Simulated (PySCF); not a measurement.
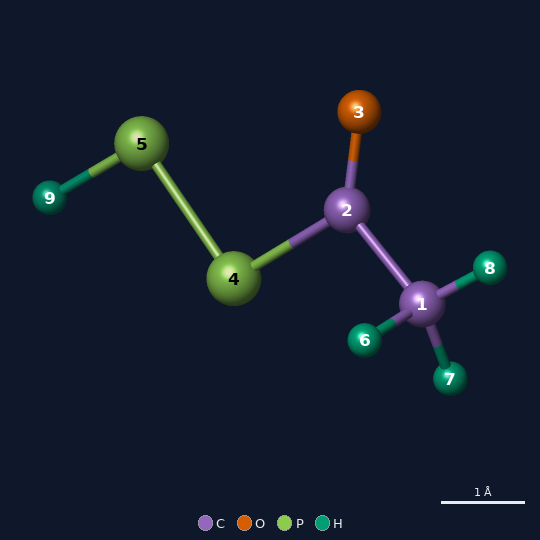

The view is orthographic, and the bar gives the scale. Geometry: a distorted geometry made from a computed GFN2-xTB structure, not a minimum.

Reconstruct the coordinates (Å) as seen: x to the right, y up, z towards the viewer, origin at the mean of the atomic positions.

```xyz
9
C2H4OP2
C    1.26  -0.67   0.76
C    0.35   0.46   0.09
O    0.50   1.64   0.26
P   -1.01  -0.37  -0.75
P   -2.12   1.26  -1.33
H    0.57  -1.11   1.54
H    1.60  -1.58   0.11
H    2.08  -0.24   1.27
H   -3.23   0.61  -1.95
```

Time and hardware: the PBE0/pcSseg-1 NMR shielding run behind this (9 atoms in its input) took 25 s of wall time on one thread (processor not recorded).
